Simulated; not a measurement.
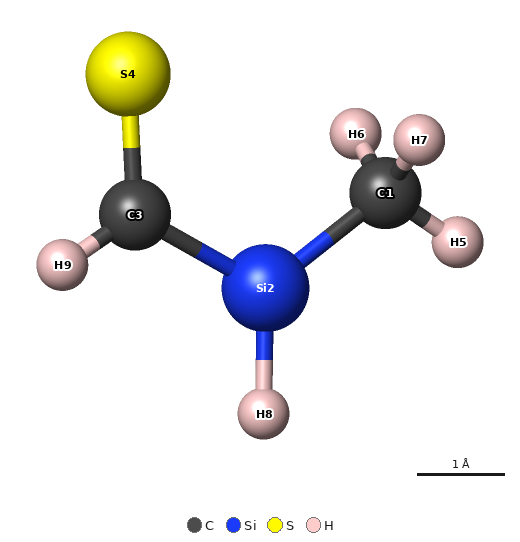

*The starting structure (ball-and-stick view, seen at a tilt; atoms are numbered from 1 in the order of the input).*

Bond lengths as drawn: C–H 1.09 Å, C–S 1.63 Å, C–Si 1.87 to 1.88 Å and H–Si 1.45 Å.

**Run report: C2H5SSi (charge +1), geometry relaxation**

System: C2H5SSi, charge +1.
Method: RHF/STO-3G.

It belongs to a series of runs on one base structure; here: end point A relaxed. Figures and captions count atoms from 1; the log counts them from 0 in places.

**The input**
```yaml
crystal:
  periodic: [false, false, false]
  atoms:
    - { symbol: C, position_ang: [0.02911, 0.1345, -1.42972] }
    - { symbol: Si, position_ang: [-0.20208, -0.76741, 0.19132] }
    - { symbol: C, position_ang: [0.06779, 0.2267, 1.76573] }
    - { symbol: S, position_ang: [0.47772, 1.80391, 1.70025] }
    - { symbol: H, position_ang: [-0.1513, -0.50824, -2.29444] }
    - { symbol: H, position_ang: [-0.64985, 0.98762, -1.50646] }
    - { symbol: H, position_ang: [1.04399, 0.52993, -1.52013] }
    - { symbol: H, position_ang: [-0.56931, -2.16582, 0.35118] }
    - { symbol: H, position_ang: [-0.04607, -0.24118, 2.74226] }
total_charge: 1
basis:
  gaussian: { orbitals: STO-3G }
hamiltonian:
  xc: hf
relax:
  f_tol: 0.02
  max_steps: 50
```

Machine: 1 thread of AMD EPYC (Zen 5), 16 GiB of memory available, shared host.

Run as:
```bash
dft run input.yaml --threads 1 --pin off --max-ram 2048MiB --backend cpu --events-out ev --progress --plain --runs-dir out
```

**The program's output**
```
The last accepted step is kept in [file] (removed where the run ends without a failure and the disk answers)
Engine: dft, x86_64-unknown-linux-gnu
Functional definition: HF
  exchange = exact_x
  correlation = 0
441 factors; integrals over basis functions are off by at most 1.2e-5 eV
mean field evaluation 1: about -20575.6799 eV, gradient 2.6e1 eV
mean field evaluation 2: about -20575.7335 eV, gradient 2.6e1 eV
mean field evaluation 4: about -20578.8073 eV, gradient 2.4e0 eV
mean field evaluation 8: about -20578.8653 eV, gradient 1.4e-4 eV
mean field -20578.86400679 eV, -756.2593033946 hartree, gradient 2.6e-5 eV, S^2 0.000000; 0 other end points of the search recorded, 0 dependent functions left out
the calculation of the forces begins
reference -20578.86400679 eV, -756.2593033946 hartree; 23, 23 occupied and 10, 10 virtual orbitals, 441 factors
relax step   1: F+E_penalty+E_count = -20578.86400679 eV  Δ(F+E_penalty+E_count) = +0.000e0 eV  max|allowed force component| = 1.871e0 eV/Å  Δτ_max = 0.0000 Å  (37 SCF iters, accepted)
these checks for a lower state are left out or cut short: starts, cluster_reference, orbital_swaps, neighbouring_geometries, increment
441 factors; integrals over basis functions are off by at most 2.1e-5 eV
mean field evaluation 16: about -20578.9910 eV, gradient 5.0e-2 eV
mean field -20579.04437795 eV, -756.2659319123 hartree, gradient 6.6e-5 eV, S^2 0.000000; 0 other end points of the search recorded, 0 dependent functions left out
the calculation of the forces begins
reference -20579.04437795 eV, -756.2659319123 hartree; 23, 23 occupied and 10, 10 virtual orbitals, 441 factors
relax step   2: F+E_penalty+E_count = -20579.04437795 eV  Δ(F+E_penalty+E_count) = -1.804e-1 eV  max|allowed force component| = 7.421e-1 eV/Å  Δτ_max = 0.1105 Å  (34 SCF iters, accepted)
these checks for a lower state are left out or cut short: starts, cluster_reference, orbital_swaps, neighbouring_geometries, increment
441 factors; integrals over basis functions are off by at most 2.3e-5 eV
mean field -20579.05100293 eV, -756.2661753760 hartree, gradient 1.0e-5 eV, S^2 0.000000; 0 other end points of the search recorded, 0 dependent functions left out
the calculation of the forces begins
reference -20579.05100293 eV, -756.2661753760 hartree; 23, 23 occupied and 10, 10 virtual orbitals, 441 factors
relax step   3: F+E_penalty+E_count = -20579.05100293 eV  Δ(F+E_penalty+E_count) = -6.625e-3 eV  max|allowed force component| = 3.810e-1 eV/Å  Δτ_max = 0.0403 Å  (32 SCF iters, accepted)
these checks for a lower state are left out or cut short: starts, cluster_reference, orbital_swaps, neighbouring_geometries, increment
441 factors; integrals over basis functions are off by at most 2.2e-5 eV
mean field evaluation 32: about -20579.0522 eV, gradient 8.4e-5 eV
mean field -20579.05220790 eV, -756.2662196578 hartree, gradient 8.4e-5 eV, S^2 0.000000; 0 other end points of the search recorded, 0 dependent functions left out
the calculation of the forces begins
reference -20579.05220790 eV, -756.2662196578 hartree; 23, 23 occupied and 10, 10 virtual orbitals, 441 factors
relax step   4: F+E_penalty+E_count = -20579.05220790 eV  Δ(F+E_penalty+E_count) = -1.205e-3 eV  max|allowed force component| = 2.578e-1 eV/Å  Δτ_max = 0.0459 Å  (28 SCF iters, accepted)
these checks for a lower state are left out or cut short: starts, cluster_reference, orbital_swaps, neighbouring_geometries, increment
441 factors; integrals over basis functions are off by at most 2.4e-5 eV
mean field -20579.05233571 eV, -756.2662243548 hartree, gradient 7.4e-5 eV, S^2 0.000000; 0 other end points of the search recorded, 0 dependent functions left out
the calculation of the forces begins
reference -20579.05233571 eV, -756.2662243548 hartree; 23, 23 occupied and 10, 10 virtual orbitals, 441 factors
relax step   5: F+E_penalty+E_count = -20579.05233571 eV  Δ(F+E_penalty+E_count) = -1.278e-4 eV  max|allowed force component| = 2.747e-1 eV/Å  Δτ_max = 0.0306 Å  (28 SCF iters, accepted)
these checks for a lower state are left out or cut short: starts, cluster_reference, orbital_swaps, neighbouring_geometries, increment
441 factors; integrals over basis functions are off by at most 2.4e-5 eV
mean field -20579.05520885 eV, -756.2663299408 hartree, gradient 7.2e-5 eV, S^2 0.000000; 0 other end points of the search recorded, 0 dependent functions left out
the calculation of the forces begins
reference -20579.05520885 eV, -756.2663299408 hartree; 23, 23 occupied and 10, 10 virtual orbitals, 441 factors
relax step   6: F+E_penalty+E_count = -20579.05520885 eV  Δ(F+E_penalty+E_count) = -2.873e-3 eV  max|allowed force component| = 2.674e-1 eV/Å  Δτ_max = 0.0168 Å  (29 SCF iters, accepted)
these checks for a lower state are left out or cut short: starts, cluster_reference, orbital_swaps, neighbouring_geometries, increment
441 factors; integrals over basis functions are off by at most 2.3e-5 eV
mean field -20579.06007745 eV, -756.2665088582 hartree, gradient 7.3e-5 eV, S^2 0.000000; 0 other end points of the search recorded, 0 dependent functions left out
the calculation of the forces begins
reference -20579.06007745 eV, -756.2665088582 hartree; 23, 23 occupied and 10, 10 virtual orbitals, 441 factors
relax step   7: F+E_penalty+E_count = -20579.06007745 eV  Δ(F+E_penalty+E_count) = -4.869e-3 eV  max|allowed force component| = 2.061e-2 eV/Å  Δτ_max = 0.0383 Å  (29 SCF iters, accepted)
these checks for a lower state are left out or cut short: starts, cluster_reference, orbital_swaps, neighbouring_geometries, increment
441 factors; integrals over basis functions are off by at most 2.3e-5 eV
mean field -20579.06013579 eV, -756.2665110022 hartree, gradient 7.1e-5 eV, S^2 0.000000; 0 other end points of the search recorded, 0 dependent functions left out
the calculation of the forces begins
reference -20579.06013579 eV, -756.2665110022 hartree; 23, 23 occupied and 10, 10 virtual orbitals, 441 factors
relax step   8: F+E_penalty+E_count = -20579.06013579 eV  Δ(F+E_penalty+E_count) = -5.834e-5 eV  max|allowed force component| = 2.498e-3 eV/Å  Δτ_max = 0.0032 Å  (30 SCF iters, accepted)
441 factors; integrals over basis functions are off by at most 2.3e-5 eV
mean field evaluation 64: about -20579.0611 eV, gradient 1.1e-1 eV
```

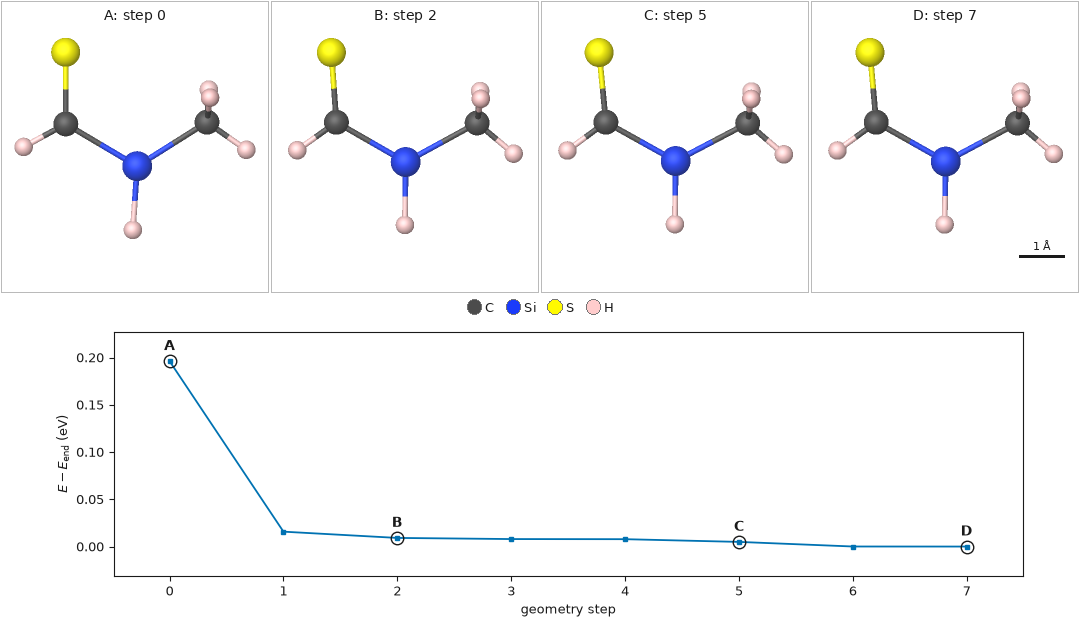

*Frames of the relaxation (ball-and-stick view, seen on its broad side) above the curves, on which the letters mark them (the first geometry is step 0 here and step 1 in the log).*

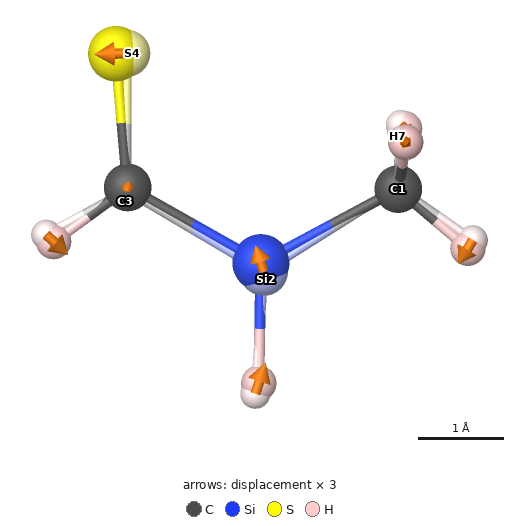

*Start (faint) and end (solid) with the displacements as orange arrows, magnified 3 times (ball-and-stick view, seen on its broad side). The two geometries are laid on each other by the best rigid fit.*

Over 7 geometry steps the energy falls by 0.196 eV. Largest force component: 1.9 eV/Å at the start, 0.0025 eV/Å at the end. The largest moves after the best rigid fit, 0.13 Å, are those of S4 and H8. By element the largest moves are H 0.13 Å, S 0.13 Å, Si 0.11 Å, C 0.04 Å. Distances before and after: Si2–C3 1.881 → 1.812 Å, C3–S4 1.631 → 1.596 Å, C1–Si2 1.869 → 1.844 Å, Si2–H8 1.455 → 1.433 Å. Among the angles that change: C1–Si2–H8 126.2° → 119.3°, Si2–C3–H9 120.6° → 114.2°, C1–Si2–C3 116.9° → 122.1°. (Atoms are counted from 1 in the order of the input.)

```
mean field -20579.06013579 eV, -756.2665110022 hartree, gradient 6.5e-5 eV, S^2 0.000000; 1 other end points of the search recorded, 0 dependent functions left out
the calculation of the forces begins
reference -20579.06013579 eV, -756.2665110022 hartree; 23, 23 occupied and 10, 10 virtual orbitals, 441 factors
Total energy: -20579.06013579 eV, -756.2665110022 hartree
Atom 0 at     0.022934     0.113604    -1.440192 Å, force    -0.000003     0.001027     0.001094 eV/Å
Atom 1 at    -0.176274    -0.664537     0.219939 Å, force    -0.001985    -0.001249     0.001456 eV/Å
Atom 2 at     0.079512     0.263294     1.755603 Å, force     0.002497    -0.001578    -0.000411 eV/Å
Atom 3 at     0.490580     1.803380     1.828327 Å, force    -0.000200     0.001301    -0.000259 eV/Å
Atom 4 at    -0.161045    -0.600567    -2.233212 Å, force     0.000420     0.000436     0.000415 eV/Å
Atom 5 at    -0.668387     0.944270    -1.547406 Å, force    -0.000726    -0.001865     0.001082 eV/Å
Atom 6 at     1.028664     0.508601    -1.547888 Å, force     0.001645     0.000664    -0.002311 eV/Å
Atom 7 at    -0.545082    -2.046645     0.306068 Å, force    -0.000008     0.000987    -0.000727 eV/Å
Atom 8 at    -0.070902    -0.321391     2.658751 Å, force    -0.001641     0.000275    -0.000340 eV/Å
Dipole moment:    -0.175859    -0.651601    -0.335774 e Å
```

**Trajectory as extended XYZ (Å, eV, eV/Å), 8 frames, from step=1 to step=8**
```
9
Properties=species:S:1:pos:R:3:forces:R:3 step=1 energy=-20578.86401
C     0.0291    0.1345   -1.4297   -0.0848  -0.2690  -0.4966
Si   -0.2021   -0.7674    0.1913    0.2511   0.8915   1.6584
C     0.0678    0.2267    1.7657    0.4030   1.5747  -1.3941
S     0.4777    1.8039    1.7003   -0.4872  -1.8709   0.0432
H    -0.1513   -0.5082   -2.2944    0.0264   0.0863   0.4054
H    -0.6499    0.9876   -1.5065    0.1060  -0.2805   0.2689
H     1.0440    0.5299   -1.5201   -0.2229  -0.1902   0.2745
H    -0.5693   -2.1658    0.3512    0.1322   0.5119  -0.4120
H    -0.0461   -0.2412    2.7423   -0.1239  -0.4539  -0.3478
9
Properties=species:S:1:pos:R:3:forces:R:3 step=2 energy=-20579.04438
C     0.0233    0.1141   -1.4333   -0.0389  -0.1433   0.2312
Si   -0.1803   -0.6962    0.2186    0.0394   0.1056   0.0643
C     0.0805    0.2614    1.7496    0.0687   0.4523  -0.0371
S     0.4825    1.8186    1.7703   -0.1786  -0.7421  -0.0114
H    -0.1701   -0.5709   -2.2537    0.0236   0.0801   0.1425
H    -0.6616    0.9554   -1.4968    0.0822   0.0112  -0.1126
H     1.0382    0.4944   -1.5129   -0.0650   0.0514  -0.1112
H    -0.5464   -2.0852    0.2792    0.0323   0.1246   0.0719
H    -0.0661   -0.2917    2.6791    0.0362   0.0601  -0.2376
9
Properties=species:S:1:pos:R:3:forces:R:3 step=3 energy=-20579.05100
C     0.0248    0.1164   -1.4324    0.0015  -0.0316   0.0380
Si   -0.1832   -0.6743    0.2224   -0.1605   0.0749  -0.0859
C     0.0482    0.2676    1.7505    0.3810  -0.1509   0.1215
S     0.4863    1.8017    1.7968   -0.1009   0.0466   0.0277
H    -0.1640   -0.5918   -2.2295    0.0046   0.0129  -0.0212
H    -0.6584    0.9547   -1.5342   -0.0032  -0.0212   0.0078
H     1.0340    0.5038   -1.5356    0.0033  -0.0124  -0.0095
H    -0.5456   -2.0584    0.2989    0.0345  -0.0164   0.0140
H    -0.0421   -0.3197    2.6630   -0.1603   0.0981  -0.0926
9
Properties=species:S:1:pos:R:3:forces:R:3 step=4 energy=-20579.05221
C     0.0262    0.1141   -1.4321   -0.0028   0.0231  -0.1138
Si   -0.2033   -0.6621    0.2203   -0.0468  -0.1706   0.0339
C     0.0590    0.2659    1.7502    0.2578  -0.0380  -0.1192
S     0.4504    1.8101    1.8081   -0.0406   0.1356   0.0452
H    -0.1581   -0.5948   -2.2298   -0.0139   0.0120   0.0011
H    -0.6482    0.9569   -1.5451   -0.0240   0.0142  -0.0167
H     1.0392    0.4933   -1.5284    0.0034  -0.0107   0.0176
H    -0.5641   -2.0490    0.3078    0.0165   0.0763  -0.0190
H    -0.0010   -0.3345    2.6489   -0.1497  -0.0419   0.1711
9
Properties=species:S:1:pos:R:3:forces:R:3 step=5 energy=-20579.05234
C     0.0259    0.1119   -1.4352   -0.0168   0.0433  -0.1334
Si   -0.1952   -0.6588    0.2203   -0.0859  -0.2747  -0.0095
C     0.0631    0.2679    1.7506    0.2379   0.0158  -0.0588
S     0.4676    1.8066    1.8331   -0.0161   0.2090  -0.0556
H    -0.1539   -0.6044   -2.2281   -0.0058   0.0318   0.0147
H    -0.6592    0.9463   -1.5510   -0.0106  -0.0017  -0.0190
H     1.0337    0.5026   -1.5379    0.0099  -0.0102   0.0209
H    -0.5636   -2.0484    0.2980    0.0520   0.1922   0.0188
H    -0.0183   -0.3236    2.6501   -0.1645  -0.2055   0.2219
9
Properties=species:S:1:pos:R:3:forces:R:3 step=6 energy=-20579.05521
C     0.0230    0.1112   -1.4448   -0.0021   0.0507   0.0095
Si   -0.1903   -0.6502    0.2206   -0.0826  -0.2674  -0.0014
C     0.0675    0.2665    1.7620    0.1827   0.0560  -0.1805
S     0.4747    1.8046    1.8482   -0.0061   0.1728  -0.0226
H    -0.1572   -0.6096   -2.2333    0.0046   0.0055   0.0295
H    -0.6631    0.9439   -1.5657   -0.0066   0.0122  -0.0076
H     1.0315    0.5008   -1.5459    0.0055   0.0034  -0.0193
H    -0.5543   -2.0396    0.2997    0.0380   0.1577   0.0154
H    -0.0318   -0.3276    2.6592   -0.1333  -0.1908   0.1769
9
Properties=species:S:1:pos:R:3:forces:R:3 step=7 energy=-20579.06008
C     0.0223    0.1138   -1.4411   -0.0025  -0.0069   0.0191
Si   -0.1791   -0.6631    0.2200    0.0206   0.0054  -0.0067
C     0.0787    0.2637    1.7562   -0.0046  -0.0100  -0.0092
S     0.4907    1.8033    1.8305    0.0015   0.0096  -0.0002
H    -0.1618   -0.6014   -2.2332    0.0016   0.0032  -0.0022
H    -0.6673    0.9454   -1.5500   -0.0075   0.0024  -0.0005
H     1.0288    0.5073   -1.5478    0.0013  -0.0036  -0.0029
H    -0.5425   -2.0465    0.3069   -0.0079  -0.0004  -0.0023
H    -0.0698   -0.3226    2.6585   -0.0027   0.0003   0.0049
9
Properties=species:S:1:pos:R:3:forces:R:3 step=8 energy=-20579.06014
C     0.0229    0.1136   -1.4402    0.0000   0.0010   0.0011
Si   -0.1763   -0.6645    0.2199   -0.0020  -0.0012   0.0015
C     0.0795    0.2633    1.7556    0.0025  -0.0016  -0.0004
S     0.4906    1.8034    1.8283   -0.0002   0.0013  -0.0003
H    -0.1610   -0.6006   -2.2332    0.0004   0.0004   0.0004
H    -0.6684    0.9443   -1.5474   -0.0007  -0.0019   0.0011
H     1.0287    0.5086   -1.5479    0.0016   0.0007  -0.0023
H    -0.5451   -2.0466    0.3061    0.0000   0.0010  -0.0007
H    -0.0709   -0.3214    2.6588   -0.0016   0.0003  -0.0003
```

**Key numbers**

| quantity | value |
| --- | --- |
| outcome | converged |
| total energy | −20579.0601 eV |
| mean-field energy | −20579.0601 eV |
| largest force (length of the vector) at the end | 0.003 eV/Å |
| wall time | 2.4 s |
| peak memory | 0.12 GiB |
